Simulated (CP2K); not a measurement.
**doublet CF3 at 3 levels**

Aim: a comparison of 3 runs (UB3LYP/6-31G*, AM1, GFN1-xTB) of doublet CF3. 

The results are computed with CP2K 2026.2.

### Step 1. The system as given

CF3 has 4 atoms, charge 0, and is taken as a doublet. As SMILES of the parent species, `F[C-](F)F`. Geometry: relaxed at PBE0-D4/def2-TZVPD. That shape belongs to the parent species and isn't relaxed for this state.

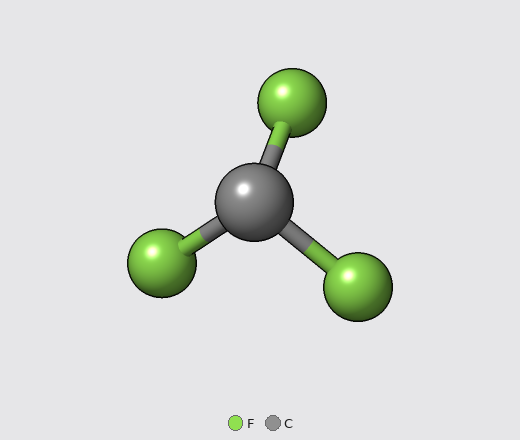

Viewed from a chosen angle; fluorine green, carbon grey.

### Step 2. The energy at UB3LYP/6-31G(d) (spherical functions) (run 1)

molecule.xyz

```xyz
4

F     -1.222100     0.038800     0.331900
C     -0.066700    -0.100500    -0.481500
F      0.670200    -1.034400     0.293700
F      0.618700     1.096100    -0.144200
```

calc.inp

```
&GLOBAL
  PROJECT_NAME calc
  RUN_TYPE ENERGY
  PRINT_LEVEL MEDIUM
&END GLOBAL

&FORCE_EVAL
  METHOD Quickstep
  &DFT
    BASIS_SET_FILE_NAME ./6_31gs.basis
    POTENTIAL_FILE_NAME POTENTIAL
    MULTIPLICITY 2
    UKS T
    &QS
      METHOD GAPW
      EPS_DEFAULT 1.0E-10
    &END QS
    &MGRID
      CUTOFF 280
      REL_CUTOFF 50
      NGRIDS 4
    &END MGRID
    &POISSON
      PERIODIC NONE
      POISSON_SOLVER WAVELET
    &END POISSON
    &SCF
      SCF_GUESS ATOMIC
      EPS_SCF 1.0E-07
      MAX_SCF 60
      ADDED_MOS 3
      &DIAGONALIZATION
        ALGORITHM STANDARD
      &END DIAGONALIZATION
      &MIXING
        METHOD DIRECT_P_MIXING
        ALPHA 0.4
      &END MIXING
    &END SCF
    &XC
      &XC_FUNCTIONAL
        &HYB_GGA_XC_B3LYP
        &END HYB_GGA_XC_B3LYP
      &END XC_FUNCTIONAL
      &HF
        FRACTION 0.2
        &SCREENING
          EPS_SCHWARZ 1.0E-10
        &END SCREENING
        &MEMORY
          MAX_MEMORY 1050
        &END MEMORY
      &END HF
    &END XC
    &PRINT
      &MOMENTS
        PERIODIC F
        REFERENCE COM
        MAX_MOMENT 1
      &END MOMENTS
      &MO ON
        ENERGIES T
        OCCUPATION_NUMBERS T
        NDIGITS 6
        &EACH
          QS_SCF 0
        &END EACH
        ADD_LAST NUMERIC
      &END MO
      &LOWDIN ON
      &END LOWDIN
      &HIRSHFELD OFF
      &END HIRSHFELD
    &END PRINT
  &END DFT
  &SUBSYS
    &CELL
      ABC 12.1 12.1 12.1
      PERIODIC NONE
    &END CELL
    &TOPOLOGY
      COORD_FILE_NAME molecule.xyz
      COORD_FILE_FORMAT XYZ
      &CENTER_COORDINATES
      &END CENTER_COORDINATES
    &END TOPOLOGY
    &KIND F
      BASIS_SET 6-31Gs
      POTENTIAL ALL
      LEBEDEV_GRID 194
      RADIAL_GRID 100
    &END KIND
    &KIND C
      BASIS_SET 6-31Gs
      POTENTIAL ALL
      LEBEDEV_GRID 194
      RADIAL_GRID 100
    &END KIND
  &END SUBSYS
&END FORCE_EVAL
```

The run is started by

```sh
OMP_NUM_THREADS=1 cp2k.psmp calc.inp > calc.out
```

What it wrote:

```text
CP2K| version string:                                       CP2K version 2026.2
[...]
 GLOBAL| Method name                                                        CP2K
[...]
 GLOBAL| Run type                                                         ENERGY
[...]
 DFT| Spin unrestricted (spin-polarized) Kohn-Sham calculation               UKS
 DFT| Multiplicity                                                             2
[...]
 DFT| Charge                                                                   0
[...]
 FUNCTIONAL| HYB_GGA_XC_B3LYP:
[...]
 QS| Method:                                                                GAPW
[...]
 QS| Density cutoff [a.u.]:                                                140.0
[...]
 QS| Relative density cutoff [a.u.]:                                        25.0
[...]
                             - Atoms:                                          4
[...]
                             - Spherical basis functions:                     56
[...]
 Number of electrons:                                                         17
[...]
     1 P_Mix/Diag. 0.40E+00   11.1     0.31826200      -337.7755425823 -3.38E+02
[...]
    16 DIIS/Diag.  0.21E-06    7.3     0.00000010      -337.5059573625 -1.14E-12
  *** SCF run converged in    16 steps ***
[...]
  Overlap energy of the core charge distribution:               0.00000000429817
  Self energy of the core charge distribution:               -342.80291567344574
  Core Hamiltonian energy:                                    -21.77259095315642
  Hartree energy:                                              45.10566242195011
  Exchange-correlation energy:                                -10.11268651327734
  Hartree-Fock Exchange energy:                                -7.04265215128414
[...]
  Ideal and single determinant S**2 :                    0.750000       0.752246
[...]
                     Mulliken Population Analysis
 #  Atom  Element  Kind  Atomic population (alpha,beta) Net charge  Spin moment
       1     F        1         4.687070     4.592789    -0.279859     0.094280
       2     C        2         2.938847     2.221661     0.839492     0.717186
       3     F        1         4.687090     4.592793    -0.279883     0.094296
       4     F        1         4.686994     4.592757    -0.279751     0.094237
 # Total charge and spin       17.000000    16.000000     0.000000     1.000000
[...]
  Dipole moment [Debye]
    X= -0.1458867E+00 Y= -0.2193618E+00 Z= -0.1054888E+01  Total=      1.0872865
 ENERGY| Total FORCE_EVAL ( QS ) energy [hartree]           -337.505957362545416
[...]
```

Run time: 2.1 min. Hardware: 1 thread of AMD EPYC, shared host; peak memory 1.1 GiB.

### Step 3. The energy at AM1 (run 2)

run.inp

```
&GLOBAL
 PROJECT_NAME run
 RUN_TYPE ENERGY
 PRINT_LEVEL MEDIUM
&END GLOBAL
&FORCE_EVAL
 METHOD QUICKSTEP
 &DFT
  MULTIPLICITY 2
  UKS T
  &QS
   METHOD AM1
   EPS_DEFAULT 1.0E-10
   &SE
    &COULOMB
     CUTOFF [angstrom] 50
     RC_RANGE [angstrom] 0
    &END COULOMB
    &EXCHANGE
     CUTOFF [angstrom] 50
     RC_RANGE [angstrom] 0
    &END EXCHANGE
   &END SE
  &END QS
  &POISSON
   PERIODIC NONE
   POISSON_SOLVER ANALYTIC
  &END POISSON
  ! self-consistent field
  &SCF
   SCF_GUESS ATOMIC
   EPS_SCF 1.0E-07
   MAX_SCF 100
   ADDED_MOS 2
   &DIAGONALIZATION
    ALGORITHM STANDARD
   &END DIAGONALIZATION
   &MIXING
    METHOD DIRECT_P_MIXING
    ALPHA 0.4
   &END MIXING
  &END SCF
  ! extra output
  &PRINT
   &MOMENTS
    PERIODIC F
    REFERENCE COM
    MAX_MOMENT 1
   &END MOMENTS
   &MO ON
    ENERGIES T
    OCCUPATION_NUMBERS T
    NDIGITS 6
    &EACH
     QS_SCF 0
    &END EACH
    ADD_LAST NUMERIC
   &END MO
   &HIRSHFELD OFF
   &END HIRSHFELD
  &END PRINT
 &END DFT
 ! atoms, cell and kinds
 &SUBSYS
  ! box in angstrom
  &CELL
   ABC 13.9 14.1 12.8
   PERIODIC NONE
  &END CELL
  &COORD
   UNIT bohr
   F     -2.3094343     0.0733214     0.6272001
   C     -0.1260447    -0.1899175    -0.9099031
   F      1.2664944    -1.9547327     0.5550126
   F      1.1691736     2.0713288    -0.2724985
  &END COORD
  &TOPOLOGY
   &CENTER_COORDINATES
   &END CENTER_COORDINATES
  &END TOPOLOGY
 &END SUBSYS
&END FORCE_EVAL
```

The run is started by

```sh
OMP_NUM_THREADS=1 cp2k.psmp -i run.inp > run.out 2>&1
```

What it wrote:

```text
CP2K| version string:                                       CP2K version 2026.2
[...]
 GLOBAL| Method name                                                        CP2K
[...]
 GLOBAL| Run type                                                         ENERGY
[...]
                             - Atoms:                                          4
[...]
                             - Spherical basis functions:                     16
[...]
 Number of electrons:                                                         13
[...]
     1 P_Mix/Diag. 0.40E+00    0.0     0.40582235       -54.5531019554 -5.46E+01
[...]
    19 DIIS/Diag.  0.85E-07    0.0     0.00000009       -58.1525758441 -4.83E-13
  *** SCF run converged in    19 steps ***
  Core-core repulsion energy [eV]:                           1622.05841758601582
  Core Hamiltonian energy [eV]:                             -2638.00546697637310
  Two-electron integral energy [eV]:                        -1132.93002830409114
  Electronic energy [eV]:                                   -3204.47048112841867
  Total energy [eV]:                                        -1582.41206354240262
  Atomic reference energy [eV]:                              1577.55547777888205
  Heat of formation [kcal/mol]:                              -111.99553717277293
[...]
 SE_DIPOLE| Moment [Debye]          0.13110200       0.19719876       0.94777146
 SE_DIPOLE| Derivative [a.u.]       0.00000000       0.00000000       0.00000000
 ENERGY| Total FORCE_EVAL ( QS ) energy [hartree]            -58.152575844140216
[...]
```

Run time: 1.7 s. Hardware: 1 thread of AMD EPYC, shared host; peak memory 0.21 GiB.

### Step 4. A single-point energy at GFN1-xTB (run 3)

gas.inp

```
&GLOBAL
    PROJECT gas
    RUN_TYPE ENERGY
    PRINT_LEVEL MEDIUM
&END GLOBAL

&FORCE_EVAL
    METHOD QS
    &DFT
        MULTIPLICITY 2
        SPIN_POLARIZED T
        # Quickstep
        &QS
            METHOD XTB
            EPS_DEFAULT 1.0E-10
            &XTB
                GFN_TYPE 1
                CHECK_ATOMIC_CHARGES F
            &END XTB
        &END QS
        &POISSON
            PERIODIC NONE
            POISSON_SOLVER ANALYTIC
        &END POISSON
        &SCF
            SCF_GUESS ATOMIC
            EPS_SCF 1.0E-07
            MAX_SCF 30
            &OT
                MINIMIZER DIIS
                PRECONDITIONER FULL_ALL
            &END OT
            &OUTER_SCF
                EPS_SCF 1.0E-07
                MAX_SCF 10
            &END OUTER_SCF
        &END SCF
        # extra output
        &PRINT
            &MOMENTS
                PERIODIC F
                REFERENCE COM
                MAX_MOMENT 1
            &END MOMENTS
            &MO_CUBES
                NLUMO 1
                NHOMO -1
                WRITE_CUBE F
            &END MO_CUBES
            &HIRSHFELD OFF
            &END HIRSHFELD
        &END PRINT
    &END DFT
    &SUBSYS
        &CELL
            ABC 9.9 10.1 8.8
            PERIODIC NONE
        &END CELL
        &COORD
            F      4.003850     5.057950     4.806700
            C      5.159250     4.918650     3.993300
            F      5.896150     3.984750     4.768500
            F      5.844650     6.115250     4.330600
        &END COORD
    &END SUBSYS
&END FORCE_EVAL
```

The run is started by

```sh
OMP_NUM_THREADS=1 cp2k.psmp gas.inp > gas.out
```

What it wrote:

```text
CP2K| version string:                                       CP2K version 2026.2
[...]
 GLOBAL| Method name                                                        CP2K
[...]
 GLOBAL| Run type                                                         ENERGY
[...]
                             - Atoms:                                          4
[...]
                             - Spherical basis functions:                     16
[...]
 Number of electrons:                                                         13
[...]
     1 OT DIIS     0.15E+00    0.1     0.16018809       -17.0993450552 -1.71E+01
[...]
    18 OT DIIS     0.15E+00    0.0     0.00000007       -17.4247048872 -9.52E-13
  *** SCF run converged in    18 steps ***
[...]
 TB_DIPOLE| Moment [Debye]         -0.24644382      -0.37095050      -1.77957523
 TB_DIPOLE| Derivative [a.u.]       0.00000000       0.00000000       0.00000000
[...]
 ENERGY| Total FORCE_EVAL ( QS ) energy [hartree]            -17.424704887194274
[...]
```

Run time: 3 s. Hardware: 1 thread of AMD EPYC, shared host; peak memory 0.21 GiB.

### Step 5. All runs side by side

| run | level | scheme | iteration cap | energy (Eh) | dipole moment (D) | HOMO energy (eV) | LUMO energy (eV) | wall time |
| --- | --- | --- | --- | --- | --- | --- | --- | --- |
| 1 | UB3LYP/6-31G* (spherical functions) | GAPW | 60 | -337.505957 | 1.09 | -9.46 | -5.06 | 2.1 min |
| 2 | AM1 | – | 100 | -58.152576 | 0.98 | -12.71 | -2.57 | 1.7 s |
| 3 | GFN1-xTB | – | 30 | -17.424705 | 1.83 | -13.32 | – | 3 s |

### Step 6. Outcome

```
                                        quantity         value
                             run 3: total energy  -17.42470 Eh
run 3: dipole moment (from atomic charges alone)        1.83 D
       run 3: HOMO energy (highest over α and β)     -13.32 eV
                        run 3: dispersion energy  -1.20 kJ/mol
```

The dipole moment (its size) runs from 0.98 D (AM1) to 1.83 D (GFN1-xTB). Some of these are taken from atomic charges alone. Force-field and semi-empirical energies have zeros of their own, so their totals don't compare. All runs together took 2.1 min, the longest 2.1 min.
